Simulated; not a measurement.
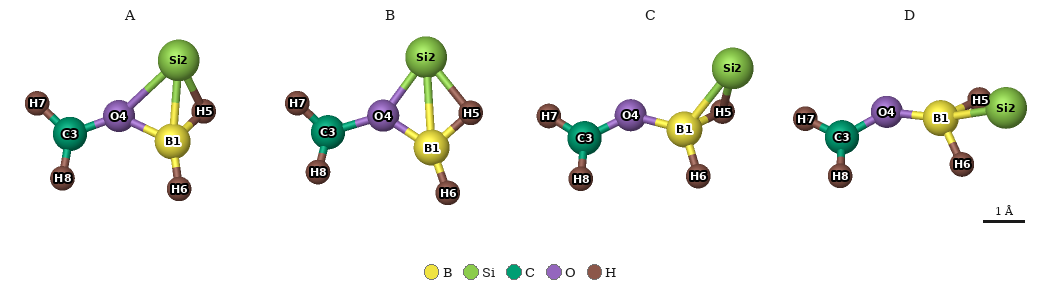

4 geometries from one relaxation of CH₄BOSi (charge +1), in shuffled order. A ball-and-stick model, seen face on.



Method: RKS PBE-D4/def2-SVP. (force threshold 0.03 eV/Å; at most 250 steps)

### Order the frames from highest to lowest energy.

B, A, C, D. They are steps 0, 9, 19, 28, at +162.0 kJ/mol, +53.6 kJ/mol, +27.0 kJ/mol relative to the last. The atom that moves furthest after the best rigid fit is Si2 (2.23 Å). Largest moves by element: Si 2.23 Å, H 1.00 Å, B 0.77 Å, O 0.49 Å, C 0.23 Å. Near-neighbour distances that change, for instance: Si2–H6 3.375 → 1.855 Å, Si2–O4 1.770 → 3.245 Å, B1–Si2 2.221 → 1.883 Å, C3–O4 1.429 → 1.267 Å. Bonds break: Si2–O4 (1.77 → 3.24 Å). Bond angles that change, for instance: Si2–B1–O4 52.7° → 161.6°, Si2–B1–H6 163.9° → 68.6°, O4–B1–H6 143.3° → 124.0°. The energy falls by 162.0 kJ/mol in 25 accepted moves (28 points after the start). Largest force component: 4.3 eV/Å at the start, 0.027 eV/Å at the end. The line search rejected the trial steps at points 3, 11, 27 of the run, counted from 0.

Cost: a run of the calculation behind this (8 atoms in its input) took 43 s of wall time on 2 threads of Intel Xeon Platinum 8259CL. The command was `dft run in.yaml --threads 2 --pin off --events-out ev --progress --plain --max-ram 4352MiB`. The host was shared, and the program was a development build.
